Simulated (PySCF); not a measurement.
# H2O: NMR shifts at several levels of theory

How much do the NMR shifts of H2O (`O`) depend on the level of theory, and what does each level cost?

Programs: PySCF 2.14.0, with density-fitted response routines of our own. Each step states its level of theory. These are calculated values for one molecule in the gas phase, unless marked as measured. Atoms count from 0, in the outputs and in this text.

## 1. Starting geometry

3 atoms, charge 0, multiplicity 1; geometry from: GFN2-xTB.

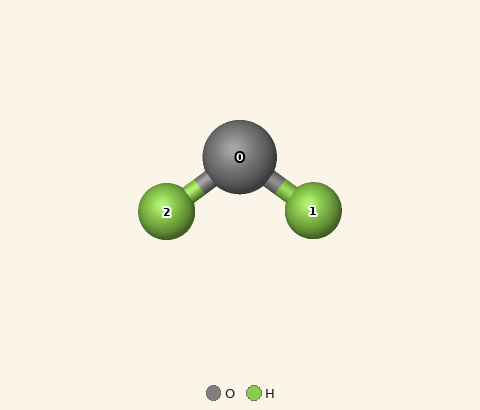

As it starts; oxygen grey, hydrogen green, atoms numbered.

## 2. NMR shieldings: X3LYP/STO-3G

What the job is given:

```
{"job": {"kind": "nmr", "xc": "X3LYP", "basis": "STO-3G", "pop": false}, "charge": 0, "multiplicity": 1}
O      0.004291     0.378521    -0.002555
H     -0.768585    -0.189524    -0.011120
H      0.775774    -0.191535     0.001121
```

Level: GIAO X3LYP/STO-3G NMR shielding, non-relativistic, gas phase.

Command:

```sh
> OMP_NUM_THREADS=1 python probes_run.py task.json out
```

One launch serves the whole session: the jobs run in the order shown.

Log:

```text
coarse grid: 2328 points
cycle   1  E = -75.2259342428  dE =  8.462e-02  |g| = 4.468e-01  |ddm| = 1.678e+00
cycle   2  E = -75.2645269254  dE = -3.859e-02  |g| = 3.121e-01  |ddm| = 1.071e+00
cycle   3  E = -75.2964405568  dE = -3.191e-02  |g| = 2.609e-03  |ddm| = 4.327e-01
cycle   4  E = -75.2964428767  dE = -2.320e-06  |g| = 1.491e-04  |ddm| = 3.574e-03
final grid: 21952 points
cycle   5  E = -75.2819371142  dE = -2.789e-06  |g| = 1.004e-03  |ddm| = 5.649e-03
cycle   6  E = -75.2819373116  dE = -1.973e-07  |g| = 7.088e-04  |ddm| = 2.515e-03
cycle   7  E = -75.2819374721  dE = -1.606e-07  |g| = 1.320e-05  |ddm| = 9.102e-04
cycle   8  E = -75.2819374722  dE = -9.030e-11  |g| = 2.924e-07  |ddm| = 3.613e-05
converged SCF energy = -75.2819374722

GIAO shielding tensors (ppm)
atom      isotropic    diamagn.    paramagn.     s11        s22        s33       span
  0 O      340.338     377.269     -36.931    338.283    341.056    341.675      3.391
  1 H       33.815      30.450       3.366     27.502     31.176     42.768     15.265
  2 H       33.815      30.449       3.366     27.502     31.177     42.766     15.264
```

Wall time 0.1 s (1 thread, shared host).

The references, computed at this level on geometries of the same kind, shield at (ppm): ¹H TMS 33.13, ¹⁷O H2O 340.3. Their shielding less the atom's gives the shift. The references are single molecules in the gas phase, so shifts against H2O, NH3, PH3, H3PO4 or CFCl3 are not on the usual liquid scales and can be off by tens of ppm. This molecule is itself the reference for ¹⁷O, where its shift is zero by definition. Atoms listed in one row are averaged.

| atoms | environment | σ (ppm) | δ (ppm) |
| --- | --- | --- | --- |
| H1, H2 | hydrogen on an oxygen | 33.82 | -0.69 |
| O0 | oxygen bonded to 2 H | 340.3 | 0.0 |

## 3. Shielding tensors: PW91/STO-3G

What the job is given:

```
{"job": {"kind": "nmr", "xc": "PW91", "basis": "STO-3G", "pop": false}, "charge": 0, "multiplicity": 1}
O      0.004291     0.378521    -0.002555
H     -0.768585    -0.189524    -0.011120
H      0.775774    -0.191535     0.001121
```

With the program's defaults for keys left out, this is: GIAO PW91/STO-3G NMR shielding, non-relativistic, gas phase.

Log:

```text
coarse grid: 2328 points
cycle   1  E = -75.2164668663  dE =  1.344e-01  |g| = 4.782e-01  |ddm| = 1.673e+00
cycle   2  E = -75.2157587332  dE =  7.081e-04  |g| = 4.873e-01  |ddm| = 1.394e+00
cycle   3  E = -75.2957367738  dE = -7.998e-02  |g| = 8.566e-03  |ddm| = 7.515e-01
cycle   4  E = -75.2957647423  dE = -2.797e-05  |g| = 6.750e-05  |ddm| = 1.665e-02
cycle   5  E = -75.2957647443  dE = -2.006e-09  |g| = 6.943e-06  |ddm| = 1.350e-04
final grid: 21952 points
cycle   6  E = -75.2784936793  dE = -3.280e-06  |g| = 3.556e-04  |ddm| = 7.707e-03
cycle   7  E = -75.2784937102  dE = -3.087e-08  |g| = 1.873e-04  |ddm| = 6.540e-04
cycle   8  E = -75.2784937197  dE = -9.528e-09  |g| = 6.126e-05  |ddm| = 3.191e-04
cycle   9  E = -75.2784937210  dE = -1.290e-09  |g| = 4.719e-07  |ddm| = 9.439e-05
cycle  10  E = -75.2784937210  dE = -5.684e-14  |g| = 2.202e-08  |ddm| = 9.144e-07
converged SCF energy = -75.2784937210

GIAO shielding tensors (ppm)
atom      isotropic    diamagn.    paramagn.     s11        s22        s33       span
  0 O      333.104     377.112     -44.009    328.636    335.143    335.533      6.897
  1 H       33.895      30.413       3.481     27.642     31.510     42.532     14.890
  2 H       33.894      30.413       3.481     27.642     31.511     42.531     14.889
```

It took 0.1 s on 1 thread, shared host.

Key values: δ O0 0.0, H1 -0.94 ppm (means over like atoms).

## 4. Nuclear shieldings: HF/6-31G

What the job is given:

```
{"job": {"kind": "nmr", "xc": "HF", "basis": "6-31G", "pop": false}, "charge": 0, "multiplicity": 1}
O      0.004291     0.378521    -0.002555
H     -0.768585    -0.189524    -0.011120
H      0.775774    -0.191535     0.001121
```

Level: GIAO HF/6-31G NMR shielding, non-relativistic, gas phase.

Log:

```text
final grid: 21952 points
cycle   1  E = -75.9472970108  dE = -1.183e-01  |g| = 4.174e-01  |ddm| = 1.188e+00
cycle   2  E = -75.9756233307  dE = -2.833e-02  |g| = 2.255e-01  |ddm| = 4.009e-01
cycle   3  E = -75.9845892167  dE = -8.966e-03  |g| = 2.178e-02  |ddm| = 1.410e-01
cycle   4  E = -75.9847533967  dE = -1.642e-04  |g| = 3.394e-03  |ddm| = 2.209e-02
cycle   5  E = -75.9847589390  dE = -5.542e-06  |g| = 5.114e-04  |ddm| = 4.797e-03
cycle   6  E = -75.9847590807  dE = -1.417e-07  |g| = 4.139e-05  |ddm| = 8.737e-04
cycle   7  E = -75.9847590816  dE = -8.365e-10  |g| = 8.928e-06  |ddm| = 6.806e-05
converged SCF energy = -75.9847590816

GIAO shielding tensors (ppm)
atom      isotropic    diamagn.    paramagn.     s11        s22        s33       span
  0 O      326.438     390.540     -64.102    304.198    320.103    355.013     50.815
  1 H       32.501      29.773       2.728     25.808     27.350     44.346     18.538
  2 H       32.500      29.770       2.730     25.807     27.349     44.344     18.537
```

It took 0.1 s on 1 thread, shared host.

This run: δ O0 0.0, H1 1.19 ppm (means over like atoms).

## 5. NMR shieldings: LDA/6-31G

What the job is given:

```
{"job": {"kind": "nmr", "xc": "LDA", "basis": "6-31G", "pop": false}, "charge": 0, "multiplicity": 1}
O      0.004291     0.378521    -0.002555
H     -0.768585    -0.189524    -0.011120
H      0.775774    -0.191535     0.001121
```

Method: GIAO LDA/6-31G NMR shielding, non-relativistic, gas phase.

Log:

```text
coarse grid: 2328 points
cycle   1  E = -75.7116709194  dE =  9.807e-02  |g| = 7.761e-01  |ddm| = 1.242e+00
cycle   2  E = -75.4583340824  dE =  2.533e-01  |g| = 1.370e+00  |ddm| = 1.649e+00
cycle   3  E = -75.8255728173  dE = -3.672e-01  |g| = 2.514e-02  |ddm| = 1.194e+00
cycle   4  E = -75.8257341932  dE = -1.614e-04  |g| = 2.703e-03  |ddm| = 3.614e-02
cycle   5  E = -75.8257355358  dE = -1.343e-06  |g| = 2.492e-04  |ddm| = 1.432e-03
final grid: 21952 points
cycle   6  E = -75.8186746367  dE = -3.123e-06  |g| = 4.520e-03  |ddm| = 5.582e-03
cycle   7  E = -75.8186667514  dE =  7.885e-06  |g| = 8.044e-03  |ddm| = 8.208e-03
cycle   8  E = -75.8186784292  dE = -1.168e-05  |g| = 6.251e-05  |ddm| = 5.217e-03
cycle   9  E = -75.8186784305  dE = -1.293e-09  |g| = 4.545e-06  |ddm| = 8.442e-05
cycle  10  E = -75.8186784305  dE = -4.661e-12  |g| = 1.935e-07  |ddm| = 4.546e-06
converged SCF energy = -75.8186784305

GIAO shielding tensors (ppm)
atom      isotropic    diamagn.    paramagn.     s11        s22        s33       span
  0 O      326.181     387.020     -60.839    303.636    325.720    349.186     45.550
  1 H       32.442      29.554       2.888     25.884     27.503     43.938     18.054
  2 H       32.441      29.551       2.889     25.883     27.503     43.936     18.053
```

It took 0.1 s on 1 thread, shared host.

In short: δ O0 0.0, H1 0.07 ppm (means over like atoms).

## 6. Nuclear shieldings: PBE/6-31G

What the job is given:

```
{"job": {"kind": "nmr", "xc": "PBE", "basis": "6-31G", "pop": false}, "charge": 0, "multiplicity": 1}
O      0.004291     0.378521    -0.002555
H     -0.768585    -0.189524    -0.011120
H      0.775774    -0.191535     0.001121
```

Method: GIAO PBE/6-31G NMR shielding, non-relativistic, gas phase.

Log:

```text
coarse grid: 2328 points
cycle   1  E = -76.2020229662  dE =  9.516e-02  |g| = 7.627e-01  |ddm| = 1.253e+00
cycle   2  E = -75.9624710064  dE =  2.396e-01  |g| = 1.330e+00  |ddm| = 1.662e+00
cycle   3  E = -76.3129610009  dE = -3.505e-01  |g| = 2.587e-02  |ddm| = 1.208e+00
cycle   4  E = -76.3131290269  dE = -1.680e-04  |g| = 2.819e-03  |ddm| = 3.672e-02
cycle   5  E = -76.3131306421  dE = -1.615e-06  |g| = 1.890e-04  |ddm| = 2.094e-03
final grid: 21952 points
cycle   6  E = -76.2986626046  dE = -8.083e-06  |g| = 1.938e-03  |ddm| = 7.204e-03
cycle   7  E = -76.2986616501  dE =  9.545e-07  |g| = 3.019e-03  |ddm| = 3.217e-03
cycle   8  E = -76.2986632849  dE = -1.635e-06  |g| = 1.957e-04  |ddm| = 2.117e-03
cycle   9  E = -76.2986632934  dE = -8.519e-09  |g| = 4.162e-06  |ddm| = 1.776e-04
cycle  10  E = -76.2986632934  dE = -4.320e-12  |g| = 1.186e-07  |ddm| = 4.636e-06
converged SCF energy = -76.2986632934

GIAO shielding tensors (ppm)
atom      isotropic    diamagn.    paramagn.     s11        s22        s33       span
  0 O      316.765     386.698     -69.933    293.037    316.500    340.758     47.720
  1 H       32.969      29.946       3.022     26.551     28.416     43.940     17.389
  2 H       32.968      29.944       3.023     26.550     28.415     43.938     17.388
```

Run time: 0.2 s. Hardware: 1 thread, shared host.

This run: δ O0 0.0, H1 -0.03 ppm (means over like atoms).

## 7. NMR shieldings: BLYP/6-31G

What the job is given:

```
{"job": {"kind": "nmr", "xc": "BLYP", "basis": "6-31G", "pop": false}, "charge": 0, "multiplicity": 1}
O      0.004291     0.378521    -0.002555
H     -0.768585    -0.189524    -0.011120
H      0.775774    -0.191535     0.001121
```

Method: GIAO BLYP/6-31G NMR shielding, non-relativistic, gas phase.

Log:

```text
coarse grid: 2328 points
cycle   1  E = -76.2582704341  dE =  1.084e-01  |g| = 7.996e-01  |ddm| = 1.262e+00
cycle   2  E = -75.9665017612  dE =  2.918e-01  |g| = 1.436e+00  |ddm| = 1.848e+00
cycle   3  E = -76.3797714191  dE = -4.133e-01  |g| = 2.908e-02  |ddm| = 1.384e+00
cycle   4  E = -76.3799854842  dE = -2.141e-04  |g| = 3.254e-03  |ddm| = 4.315e-02
cycle   5  E = -76.3799877902  dE = -2.306e-06  |g| = 1.425e-04  |ddm| = 3.006e-03
final grid: 21952 points
cycle   6  E = -76.3652479505  dE = -6.450e-06  |g| = 3.224e-03  |ddm| = 5.783e-03
cycle   7  E = -76.3652438431  dE =  4.107e-06  |g| = 5.776e-03  |ddm| = 6.163e-03
cycle   8  E = -76.3652499441  dE = -6.101e-06  |g| = 5.974e-05  |ddm| = 3.906e-03
cycle   9  E = -76.3652499453  dE = -1.196e-09  |g| = 5.436e-06  |ddm| = 8.680e-05
cycle  10  E = -76.3652499453  dE = -7.105e-12  |g| = 1.548e-07  |ddm| = 6.004e-06
converged SCF energy = -76.3652499453

GIAO shielding tensors (ppm)
atom      isotropic    diamagn.    paramagn.     s11        s22        s33       span
  0 O      313.368     385.994     -72.626    290.163    312.908    337.033     46.870
  1 H       33.087      30.015       3.072     26.727     28.718     43.816     17.089
  2 H       33.086      30.013       3.073     26.726     28.717     43.814     17.088
```

Run time: 0.2 s. Hardware: 1 thread, shared host.

This run: δ O0 0.0, H1 -0.01 ppm (means over like atoms).

(Continued in part 2 of 2.)
